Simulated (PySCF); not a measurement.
**Atomic calculation for Tb⁺**

- system: Tb⁺, configuration 1s2 2s2 2p6 3s2 3p6 3d10 4s2 4p6 4d10 4f10 5s2 5p6, multiplicity 5.
- method: unrestricted PBE, x2c-TZVPPall, spin-free X2C-1e, Gaussian nucleus (PySCF)

The input:
```python
from pyscf import gto, scf, dft, mp, cc
import basis_set_exchange as bse
mol = gto.M(atom="Tb 0 0 0", charge=1, spin=4, symmetry="D2h",
            basis=gto.basis.parse(bse.get_basis("x2c-TZVPPall", elements=["Tb"], fmt="nwchem")),
            nucmod="G")
mf = dft.UKS(mol, xc="PBE").sfx2c1e()
mf.irrep_nelec = {'Ag': (9, 9), 'B1g': (2, 2), 'B2g': (2, 2), 'B3g': (2, 2), 'Au': (1, 0), 'B1u': (6, 4), 'B2u': (6, 6), 'B3u': (6, 5)}
mf.kernel()
```

The script is an equivalent of what the driver set up; the driver started from orbitals of its own, so the log can be shorter than this script's would be, and it computed the properties (radii, ⟨L²⟩, response) afterwards. It held the occupations shell by shell, which the script's counts by irreducible representation don't always enforce.

Hardware: 1 CPU thread, shared host.

The program's output (extracts):
```
damping factor = 0
level_shift factor = 0
DIIS = <class 'pyscf.scf.diis.CDIIS'>
diis_start_cycle = 1
diis_space = 10
diis_damp = 0
SCF conv_tol = 1e-09
SCF conv_tol_grad = None
number electrons alpha = 34  beta = 30
XC functionals = PBE
    J. P. Perdew, K. Burke, and M. Ernzerhof.,  Phys. Rev. Lett. 77, 3865 (1996)
    J. P. Perdew, K. Burke, and M. Ernzerhof.,  Phys. Rev. Lett. 78, 1396 (1997)
    J. P. Perdew, K. Burke, and M. Ernzerhof.,  Phys. Rev. Lett. 77, 3865 (1996)
    J. P. Perdew, K. Burke, and M. Ernzerhof.,  Phys. Rev. Lett. 78, 1396 (1997)
cycle= 1 E= -11707.8082300531  delta_E= 0.0518  |g|= 0.922  |ddm|= 0.404
cycle= 2 E= -11707.1661021317  delta_E= 0.642  |g|= 2.61  |ddm|= 1.08
cycle= 3 E= -11707.9073348407  delta_E= -0.741  |g|= 0.16  |ddm|= 0.748
cycle= 4 E= -11707.9111566683  delta_E= -0.00382  |g|= 0.0325  |ddm|= 0.101
cycle= 5 E= -11707.911304726  delta_E= -0.000148  |g|= 0.000455  |ddm|= 0.0136
cycle= 6 E= -11707.9113047634  delta_E= -3.75e-08  |g|= 1.71e-05  |ddm|= 0.000594
cycle= 7 E= -11707.9113047635  delta_E= -2.18e-11  |g|= 4.76e-06  |ddm|= 4.34e-05
converged SCF energy = -11707.9113047635  <S^2> = 6.0045848  2S+1 = 5.0018336
```

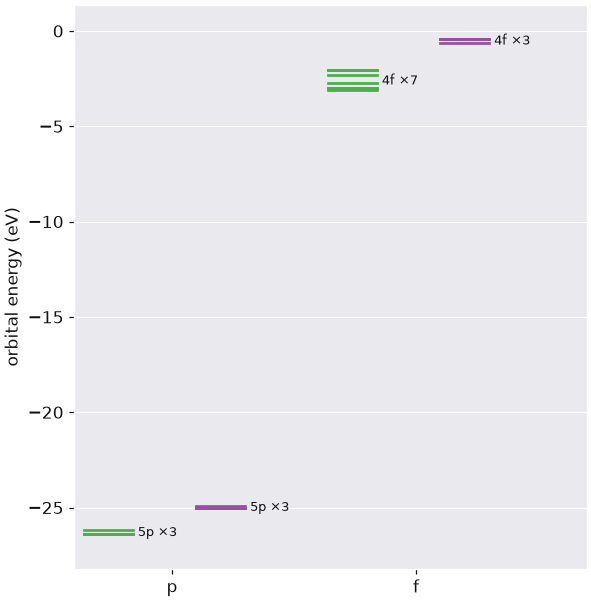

*Orbital energies of the mean field, from the top down to −26.4 eV, by angular momentum, α spin at the left of each column and β at the right; ×n counts the orbitals under one label. Empty levels that the record names by l alone aren't drawn.*

The highest filled orbital is 4f β at −0.435 eV, the lowest empty one s α at −6.72 eV.

Key numbers:

| quantity | value |
| --- | --- |
| outcome | converged |
| total energy | −11707.9113 hartree |
| ⟨S²⟩ | 6.005 |
| ⟨L²⟩ | 34.02 |
| SCF iterations | 7 |
| CPU time | 2.6 s (integrals apart) |

Notes:

The driver held the occupations shell by shell, and empty s and d levels lie below the filled 4f. This is not the ground configuration of the species. ⟨L²⟩ departs from that of the intended term, so the determinant mixes terms.
